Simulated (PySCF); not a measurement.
**Excited-state calculation, with input and output: B$_{2}$H$_{4}$F (charge −1)**

B$_{2}$H$_{4}$F, charge −1, SMILES B[BH2-]F, computed with CIS/ANO-R1, RHF (PySCF 2.14.0).

The geometry comes from this level: GFN2-xTB.

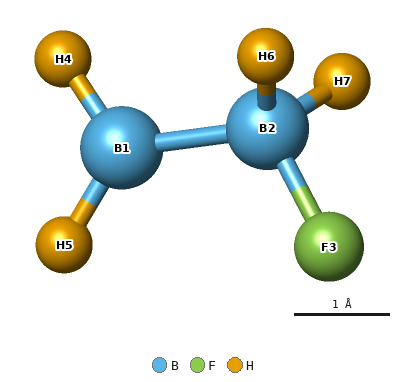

**Figure 1.** The structure as given in the input (ball-and-stick view, seen at a tilt; atoms are numbered from 1 in the order of the input). Bond lengths as drawn: B–B 1.68 Å, B–F 1.48 Å and B–H 1.19 to 1.24 Å.

**Input file (input.py)**
```python
# B[BH2-]F
from pyscf import gto, tdscf

system = gto.Mole()
system.atom = [
    ('B', (-0.557490, -0.547080, -0.606600)),
    ('B', (0.368860, 0.392230, 0.434760)),
    ('F', (1.833710, 0.217080, 0.299000)),
    ('H', (-1.752900, -0.488230, -0.588920)),
    ('H', (-0.165490, -1.324120, -1.424330)),
    ('H', (0.111990, 0.150390, 1.619360)),
    ('H', (0.161310, 1.599740, 0.266740)),
]
system.charge = -1
system.max_memory = 1860
system.basis = 'ano-r1'
system.verbose = 4
system.build()

mf = system.RHF()
mf.kernel()

e_final = mf.e_tot
print(f'total energy: {e_final:.8f} hartree')

td = tdscf.TDA(mf)
td.nstates = 3
td.singlet = False
td.kernel()
td.analyze()
roots = td.e * 27.211386
```

Launched with:
```bash
OMP_NUM_THREADS=1 python input.py
```

**The program's output**
```
PySCF version 2.14.0

[INPUT] num. atoms = 7
[INPUT] num. electrons = 24
[INPUT] charge = -1
[INPUT] spin (= nelec alpha-beta = 2S) = 0
[INPUT] symmetry False subgroup None
[INPUT] Mole.unit = angstrom
[INPUT] Symbol           X                Y                Z      unit          X                Y                Z       unit  Magmom
[INPUT]  1 B     -0.557490000000  -0.547080000000  -0.606600000000 AA   -1.053503417184  -1.033831368227  -1.146307867161 Bohr   0.0
[INPUT]  2 B      0.368860000000   0.392230000000   0.434760000000 AA    0.697044378307   0.741207277838   0.821577329916 Bohr   0.0
[INPUT]  3 F      1.833710000000   0.217080000000   0.299000000000 AA    3.465209691876   0.410221747121   0.565028111245 Bohr   0.0
[INPUT]  4 H     -1.752900000000  -0.488230000000  -0.588920000000 AA   -3.312500923750  -0.922620985796  -1.112897509279 Bohr   0.0
[INPUT]  5 H     -0.165490000000  -1.324120000000  -1.424330000000 AA   -0.312730776354  -2.502224156059  -2.691593611002 Bohr   0.0
[INPUT]  6 H      0.111990000000   0.150390000000   1.619360000000 AA    0.211630428690   0.284195911873   3.060146897076 Bohr   0.0
[INPUT]  7 H      0.161310000000   1.599740000000   0.266740000000 AA    0.304831721154   3.023070470512   0.504065546466 Bohr   0.0

nuclear repulsion = 54.2463396677966
number of shells = 17
number of NR pGTOs = 229
number of NR cGTOs = 62
basis = ano-r1
ecp = {}

******** <class 'pyscf.scf.hf.RHF'> ********
method = RHF
initial guess = minao
damping factor = 0
level_shift factor = 0
DIIS = <class 'pyscf.scf.diis.CDIIS'>
diis_start_cycle = 1
diis_space = 8
diis_damp = 0
SCF conv_tol = 1e-09
SCF conv_tol_grad = None
SCF max_cycles = 50
direct_scf = True
direct_scf_tol = 1e-13
Set gradient conv threshold to 3.16228e-05
Initial guess from minao.
init E= -150.998437870667
  HOMO = -0.253878358728593  LUMO = -0.0107326436803494  gap/eV = 6.61633
cycle= 1 E= -151.098333694028  delta_E= -0.0999  |g|= 0.541  |ddm|= 2.84
  HOMO = -0.116963012138542  LUMO = 0.271232027424203  gap/eV = 10.56333
cycle= 2 E= -151.152727271556  delta_E= -0.0544  |g|= 0.322  |ddm|= 0.91
  HOMO = -0.153544224481308  LUMO = 0.276299882317792  gap/eV = 11.69665
cycle= 3 E= -151.169830614053  delta_E= -0.0171  |g|= 0.0406  |ddm|= 0.293
  HOMO = -0.16477086353004  LUMO = 0.276229157286523  gap/eV = 12.00022
cycle= 4 E= -151.170662737181  delta_E= -0.000832  |g|= 0.00744  |ddm|= 0.0824
  HOMO = -0.162478335078709  LUMO = 0.276673931123215  gap/eV = 11.94994
cycle= 5 E= -151.170692883281  delta_E= -3.01e-05  |g|= 0.0023  |ddm|= 0.0151
  HOMO = -0.163005441081586  LUMO = 0.27652809384449  gap/eV = 11.96032
cycle= 6 E= -151.170697044793  delta_E= -4.16e-06  |g|= 0.000586  |ddm|= 0.0072
  HOMO = -0.163012371470249  LUMO = 0.276573418227344  gap/eV = 11.96174
cycle= 7 E= -151.170697347908  delta_E= -3.03e-07  |g|= 0.000115  |ddm|= 0.00217
  HOMO = -0.163027339316808  LUMO = 0.276569063343126  gap/eV = 11.96203
cycle= 8 E= -151.170697357588  delta_E= -9.68e-09  |g|= 1.52e-05  |ddm|= 0.000417
  HOMO = -0.163024168459094  LUMO = 0.276570519857148  gap/eV = 11.96198
cycle= 9 E= -151.170697357787  delta_E= -1.98e-10  |g|= 4e-06  |ddm|= 6.59e-05
  HOMO = -0.163024697283169  LUMO = 0.276569863097114  gap/eV = 11.96198
Extra cycle  E= -151.170697357799  delta_E= -1.17e-11  |g|= 1.7e-06  |ddm|= 1.13e-05
converged SCF energy = -151.170697357799
total energy: -151.17069736 hartree

******** <class 'pyscf.tdscf.rhf.TDA'> for <class 'pyscf.scf.hf.RHF'> ********
nstates = 3 triplet
deg_eia_thresh = 1.000e-03
wfnsym = None
conv_tol = 1e-05
eigh lindep = 1e-12
eigh level_shift = 0
eigh max_cycle = 100

Excitation energies (eV)
[3.23665884 5.76487986 6.3345833 ]

** Triplet excitation energies and oscillator strengths **
       9 -> 13       -0.13447
      12 -> 13       -0.66076
      12 -> 23        0.12507
       9 -> 13        0.15690
      10 -> 13        0.66138
      10 -> 22       -0.12029
      11 -> 13       -0.68620

** Transition electric dipole moments (AU) **
state          X           Y           Z        Dip. S.      Osc.
  1         0.0000      0.0000      0.0000      0.0000      0.0000
  2         0.0000      0.0000      0.0000      0.0000      0.0000
  3         0.0000      0.0000      0.0000      0.0000      0.0000

** Transition velocity dipole moments (imaginary part, AU) **
state          X           Y           Z        Dip. S.      Osc.
  1        -0.0000     -0.0000     -0.0000      0.0000      0.0000
  2        -0.0000     -0.0000     -0.0000      0.0000      0.0000
  3        -0.0000     -0.0000     -0.0000      0.0000      0.0000

** Transition magnetic dipole moments (imaginary part, AU) **
state          X           Y           Z
  1        -0.0000     -0.0000     -0.0000
  2        -0.0000     -0.0000     -0.0000
  3        -0.0000     -0.0000     -0.0000
```

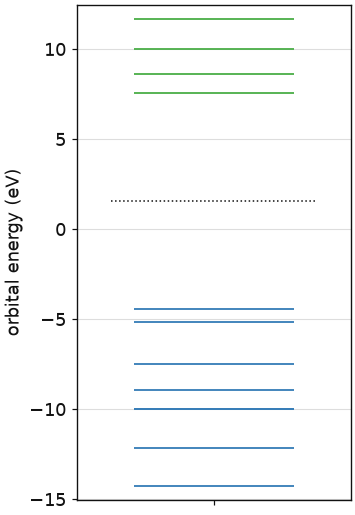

**Figure 2.** Orbital energies near the frontier (SCF reference); the dotted line parts filled from empty levels, and levels within 0.02 eV of each other stand side by side. Highest filled −4.44 eV, lowest empty 7.53 eV, 11.97 eV apart.

**Key numbers**

```tsv
quantity	value
outcome	converged
total energy	−151.170697 hartree
basis functions	62
HOMO of the SCF reference	−4.44 eV
LUMO of the SCF reference	7.53 eV
hardware	1 thread of AMD EPYC (Zen 3), 64 GiB of memory available, shared host
wall time	8.1 s
peak memory	0.14 GiB
```
